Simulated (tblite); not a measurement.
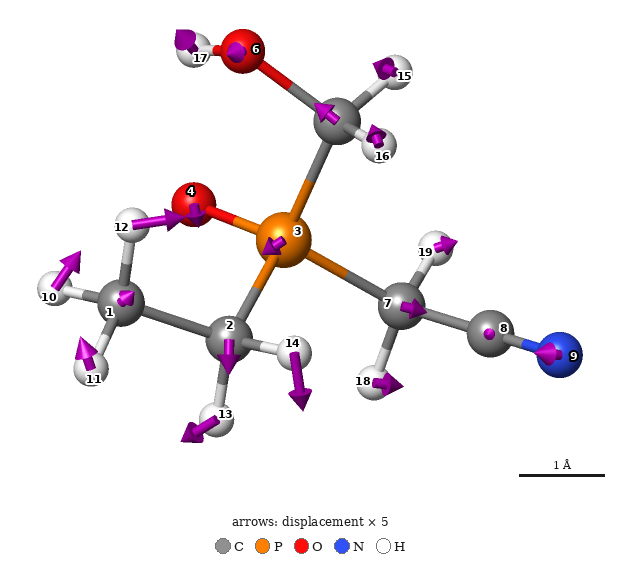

A relaxation of C5H10NO2P. The starting structure is drawn; purple arrows show the displacements, magnified 5 times. The two geometries are superimposed by the best rigid fit.

Style: ball-and-stick. Shown at a tilt.

These are results of GFN2-xTB geometry optimisation, gas phase in tblite, not measurements. 

> Which element moves most?

Hydrogen: up to 0.15 Å, against 0.09 Å for carbon.

> What happened in the run?

The largest move after the best rigid fit is that of an H atom, 0.15 Å. By element the largest moves are H 0.15 Å, C 0.09 Å, N 0.08 Å, P 0.07 Å, O 0.06 Å. Among the contacts that change: C–P 1.779 → 1.860 Å, O–P 1.518 → 1.469 Å, C–C 1.461 → 1.429 Å, C–P 1.807 → 1.838 Å. Among the angles between lasting bonds that change: C–C–P 114.2° → 108.9°, O–C–H 107.8° → 111.5°, C–P–O 111.7° → 114.7°. After 64 geometry steps the energy has fallen by 6.67 kcal/mol. The run took 0.71 s on 1 thread of Intel(R) Xeon(R) Platinum 8375C CPU @ 2.90GHz, with other jobs on the host.
